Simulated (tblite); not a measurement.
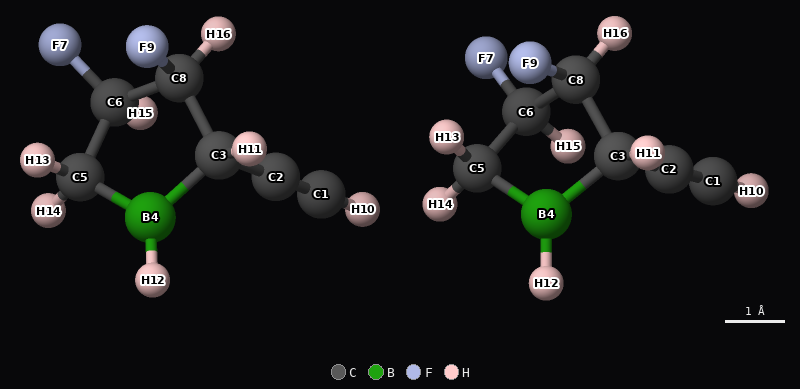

Two geometries of C6H7BF2, drawn at one scale. One is the start of a relaxation, the other its converged end. The picture is a ball-and-stick view, seen at a tilt.

All numbers below come from GFN2-xTB geometry optimisation, gas phase in tblite. 

Which one is relaxed?

The left one is the relaxed one. After 66 geometry steps the energy has fallen by 0.891 eV. The largest moves after the best rigid fit, 0.80 Å, are those of F7 and H15. By element the largest moves are F 0.80 Å, H 0.79 Å, C 0.31 Å, B 0.13 Å. Near-neighbour distances that change, for instance: C5–H13 1.128 → 1.096 Å, C6–F7 1.346 → 1.375 Å, B4–H12 1.190 → 1.163 Å, C6–H15 1.123 → 1.097 Å. Among the angles between lasting bonds that change: H13–C5–H14 115.2° → 106.0°, C5–C6–C8 97.3° → 105.4°, F9–C8–H16 114.3° → 106.4°. Groups turn about C6–C8 by about 25°, C5–C6 by about 25°, B4–C5 by about 20°. The run took 0.42 s on 1 thread of Arm Neoverse V1, with other jobs on the host.
